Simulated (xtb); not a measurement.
# GFN1-xTB run of C3H4Cl (SMILES [H]/[C]=C\CCl)

Aim: the electronic atomisation energy of C3H4Cl at GFN1-xTB, from 4 runs. 

The calculation is run with xtb 6.7.1.

8 further runs of the same task are left out: 8 set aside as unsound or not needed.

**1. Starting point**

C3H4Cl: 8 atoms, total charge 0, spin state doublet. As SMILES, `[H]/[C]=C\CCl`. Geometry: relaxed at GFN2-xTB.

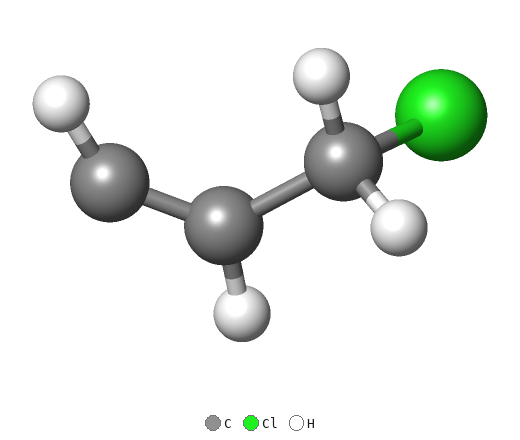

Viewed from a chosen angle; carbon grey, chlorine green, hydrogen white.

**2. Energy and gradient at GFN1-xTB**

The input, .CHRG:

```
0
```

The input, .UHF:

```
1
```

The input, struc.tmol:

```
$coord
      0.932126308233      2.778199759380     -1.160254045998  c
      0.272422918126      1.235729707415      0.608378428562  c
     -0.196682695051     -1.571420656194      0.275314199097  c
     -3.445651026598     -2.275268048572      0.894218402173  cl
      1.338379630505      2.775648629112     -3.130236839136  h
     -0.023413706684      1.885115192882      2.528604732839  h
      0.915855766300     -2.650170814436      1.631173796254  h
      0.206981702430     -2.177833769586     -1.647179776530  h
$end
```

Command:

```sh
$ xtb struc.tmol --json --grad --gfn 1 > run.log 2> xtb.err
```

What it wrote:

```text
* xtb version 6.7.1
[...]
          :  # basis functions                  30          :
[...]
          :  # electrons                        23          :
[...]
          :  Hamiltonian                  GFN1-xTB          :
[...]
          :  net charge                          0          :
          :  unpaired electrons                  1          :
[...]
   *** convergence criteria satisfied after 9 iterations ***
[...]
         ::                     SUMMARY                     ::
         :::::::::::::::::::::::::::::::::::::::::::::::::::::
         :: total energy             -12.613412600679 Eh    ::
         :: gradient norm              0.011021831272 Eh/a0 ::
         :: HOMO-LUMO gap              3.217824506658 eV    ::
         ::.................................................::
         :: SCC energy               -12.762143381731 Eh    ::
         :: -> electrostatic           0.003816979563 Eh    ::
         :: repulsion energy           0.151151622429 Eh    ::
         :: dispersion energy         -0.002420841378 Eh    ::
         :: halogen bond corr.         0.000000000000 Eh    ::
         :: add. restraining           0.000000000000 Eh    ::
         :: total charge               0.000000000000 e     ::
         :::::::::::::::::::::::::::::::::::::::::::::::::::::
[...]
        12        1.0000           -0.3689903             -10.0407 (HOMO)
        13                         -0.2507374              -6.8229 (LUMO)
[...]
          | TOTAL ENERGY              -12.613412600679 Eh   |
          | GRADIENT NORM               0.011021831272 Eh/α |
          | HOMO-LUMO GAP               3.217824506658 eV   |
           -------------------------------------------------
[...]
```

Standard error:

```text
normal termination of xtb
```

Wall time 0.021 s (1 thread of Intel Xeon 6975P-C (Granite Rapids), shared host).

**3. The C atom: a single-point energy at GFN1-xTB**

The input, mol.xyz:

```xyz
1
start
C      0.00000     0.00000     0.00000
```

Run the same way, it converges to -1.73932 Eh (log not shown).

**4. The Cl atom: the energy at GFN1-xTB**

The input, input.xyz:

```xyz
1

Cl     0.00000000     0.00000000     0.00000000
```

Run the same way, it converges to -4.16635 Eh (log not shown).

**5. The H atom: the energy at GFN1-xTB**

The input, coord:

```
$coord angs
     0.0000000     0.0000000     0.0000000  H
$end
```

Command:

```sh
$ xtb --gfn 1 -c 0 -u 1 --sp --parallel 1 -- coord > run.log 2> xtb.err
```

What it wrote:

```text
* xtb version 6.7.1
[...]
          :  # basis functions                   2          :
[...]
          :  # electrons                         1          :
[...]
          :  Hamiltonian                  GFN1-xTB          :
[...]
          :  net charge                          0          :
          :  unpaired electrons                  1          :
[...]
   *** convergence criteria satisfied after 3 iterations ***
[...]
         ::                     SUMMARY                     ::
         :::::::::::::::::::::::::::::::::::::::::::::::::::::
         :: total energy              -0.401429474462 Eh    ::
         :: gradient norm              0.000000000000 Eh/a0 ::
         :: HOMO-LUMO gap              8.751550000000 eV    ::
         ::.................................................::
         :: SCC energy                -0.401429474462 Eh    ::
         :: -> electrostatic           0.000000000000 Eh    ::
         :: repulsion energy           0.000000000000 Eh    ::
         :: dispersion energy          0.000000000000 Eh    ::
         :: halogen bond corr.         0.000000000000 Eh    ::
         :: add. restraining           0.000000000000 Eh    ::
         :: total charge               0.000000000000 e     ::
         :::::::::::::::::::::::::::::::::::::::::::::::::::::
[...]
         1        1.0000           -0.4014295             -10.9235 (HOMO)
         2                         -0.0798159              -2.1719 (LUMO)
[...]
          | TOTAL ENERGY               -0.401429474462 Eh   |
          | GRADIENT NORM               0.000000000000 Eh/α |
          | HOMO-LUMO GAP               8.751550000000 eV   |
           -------------------------------------------------
[...]
```

Standard error:

```text
normal termination of xtb
```

It took 0.017 s on 1 thread of Intel Xeon 6975P-C (Granite Rapids), shared host.

**6. What came out**

At GFN1-xTB:

| quantity | value |
| --- | --- |
| molecule: total energy | -12.61341 Eh |
| molecule: dipole moment | 1.67 D |
| molecule: HOMO energy (partly filled) | -10.04 eV |
| molecule: LUMO energy | -6.82 eV |
| molecule: dispersion energy | -6.36 kJ/mol |
| molecule: largest force on an atom | 0.377 eV/Å |
| C atom: total energy | -1.73932 Eh |
| C atom: dipole moment | 0.00 D |
| C atom: HOMO energy (partly filled) | -10.05 eV |
| C atom: LUMO energy | -10.05 eV |
| Cl atom: total energy | -4.16635 Eh |
| Cl atom: dipole moment | 0.00 D |
| Cl atom: HOMO energy (partly filled) | -12.88 eV |
| Cl atom: LUMO energy | -1.19 eV |
| H atom: total energy | -0.40143 Eh |
| H atom: dipole moment | 0.00 D |
| H atom: HOMO energy (partly filled) | -10.92 eV |
| electronic atomisation energy | 44.174 eV |

The method runs without spin polarisation, so open shells lack the exchange term that lowers high spin: such energies come out too high. The largest force (molecule) is 0.38 eV/Å: the shape isn't a stationary point for this species at this level. Taking the molecule apart into free atoms costs 44.17 eV (4262 kJ/mol), before zero-point energy and without spin-orbit coupling. Tight-binding and semi-empirical models aren't fitted to free atoms, so this value can be far from the true one.
